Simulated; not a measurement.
GaHN2Si

Input

```
crystal:
  periodic: [false, false, false]
  atoms:
    - {symbol: Ga, position_ang: [-1.271225, 2.617168, -2.860215]}
    - {symbol: "N", position_ang: [-0.550703, 0.904043, -1.693994]}
    - {symbol: "N", position_ang: [-0.878169, 2.286804, -0.899882]}
    - {symbol: Si, position_ang: [-1.413410, 0.910114, -0.057962]}
    - {symbol: H, position_ang: [0.462578, 0.753341, -1.638349]}
basis:
  gaussian:
    orbitals: def2-TZVPD
hamiltonian:
  xc: pbe0
total_charge: 0
output:
  forces: true
  orbitals: {seedname: orbitals}
```

Run with:

```sh
dft run input.yaml --threads 1 --pin off --max-ram 2610MiB --events-out events.jsonl --progress --plain --runs-dir runs
```

Geometry: B3LYP-D3(BJ)/def2-SVP.

All numbers below come from isolated molecule in a Gaussian basis; Kohn-Sham density functional theory, functional PBE0.

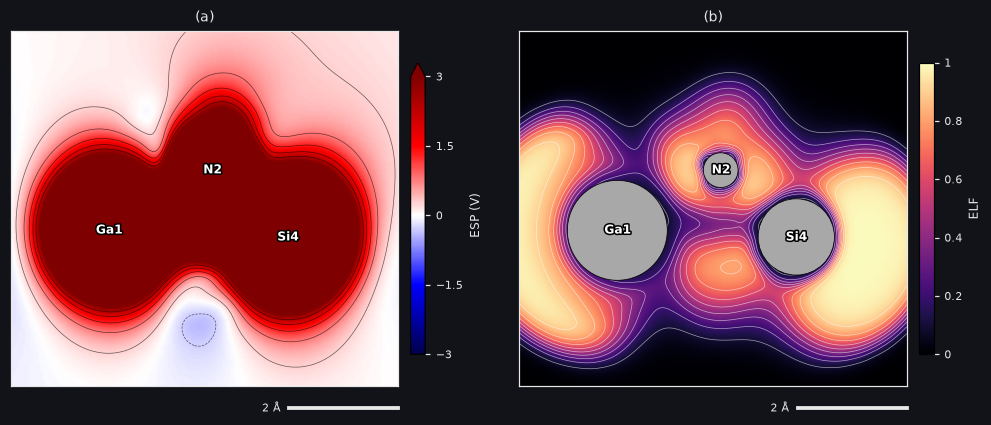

Figure 1. (a) molecular electrostatic potential; (b) electron localisation function on the plane of atoms Ga1, N2 and Si4. Grey discs cover the atomic cores in the ELF map.

What do the fields say about this system?

Answer. The section cuts through Ga, N and Si sites.
Si–N (1.85 Å): the ELF peaks at about 0.85 between the atoms, as expected for a polar covalent bond.
Ga–N (2.19 Å): the ELF peaks at about 0.85 in the valence shell of N, 0.6 Å from its nucleus, and is about 0.25 at the midpoint.
The ELF also peaks beside Si4, away from the bonds: lone-pair regions.
In this plane, outside the dense part of the molecule, the potential is most negative (−0.4 V) near N3, which lies off the plane.

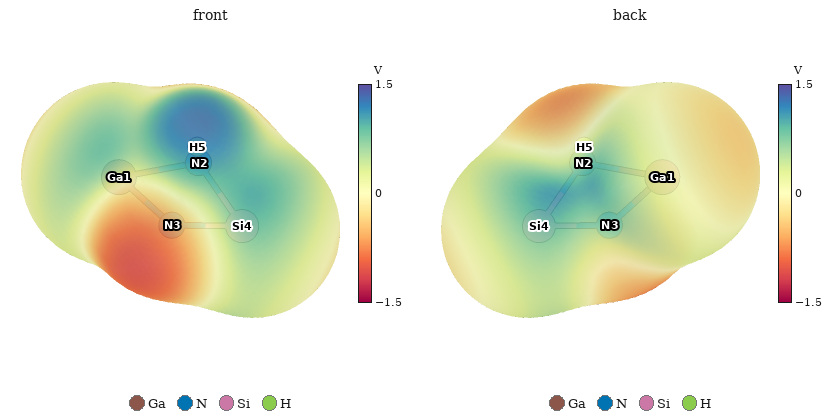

Figure 2. The molecular electrostatic potential painted on the density surface at 0.001 e/bohr³, seen from the front and from behind; the colour scale runs from red (negative) to blue (positive).

Where is the surface potential most negative and most positive?

Answer. The most negative region (about −1.1 V, or −25 kcal/mol for a unit charge) lies over N3, the most positive (about +1.3 V, or +30 kcal/mol for a unit charge) over H5. N3 is a likely acceptor of a hydrogen bond.

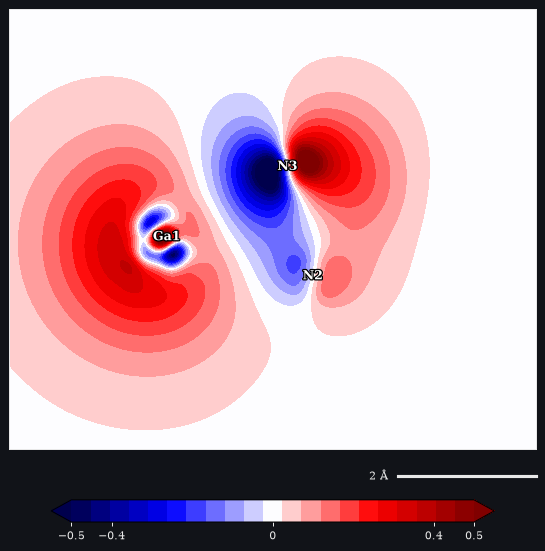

Figure 3. One frontier orbital on the plane of atoms N2, Ga1 and N3 (values in Å⁻³ᐟ²; the overall sign is arbitrary).

Which orbital is it: HOMO or LUMO?

Answer. The HOMO, at −6.70 eV. By Hirshfeld shares it lies mainly on Ga1 (about 60 %), Si4 (about 20 %) and N3 (about 15 %).

The run behind this (5 atoms in its input) needed 6 s of wall time on one thread of Intel Xeon 6975P-C (Granite Rapids). The host was shared with other jobs. The program was a development build.
